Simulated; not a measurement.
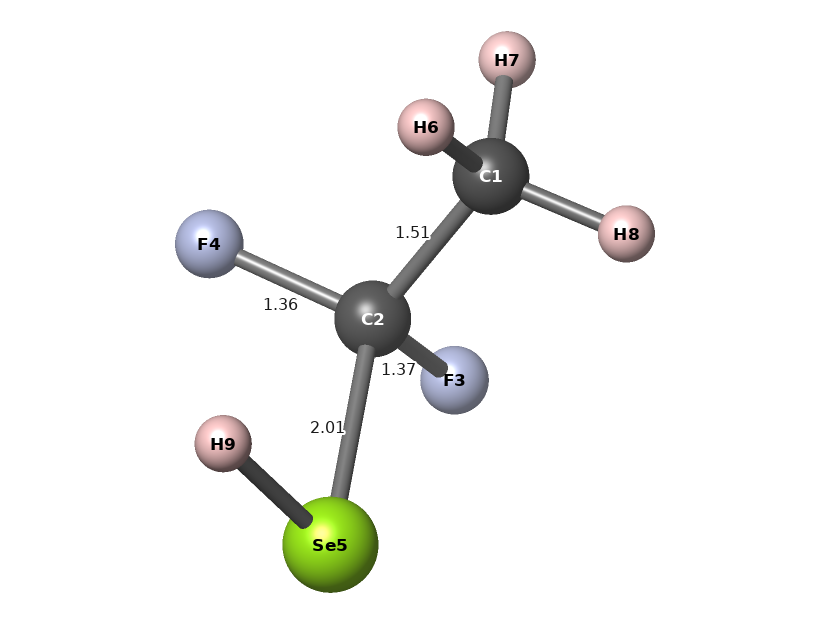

Bond lengths are marked in Å; every bond is drawn as one stick. The computed structure is the end point of a PBE-D4/def2-SVP optimisation. No frequency run is at hand to confirm it as a minimum.

**Assign a bond order to each marked bond.**

C1–C2 single; C2–F3 single; C2–F4 single; C2–Se5 single.

**Give the structure as SMILES.**

CC(F)(F)[SeH]

The run behind this (9 atoms in its input) took 3.8 s on 4 threads of Intel Xeon Platinum 8581C. The host was shared, and the program was a development build.
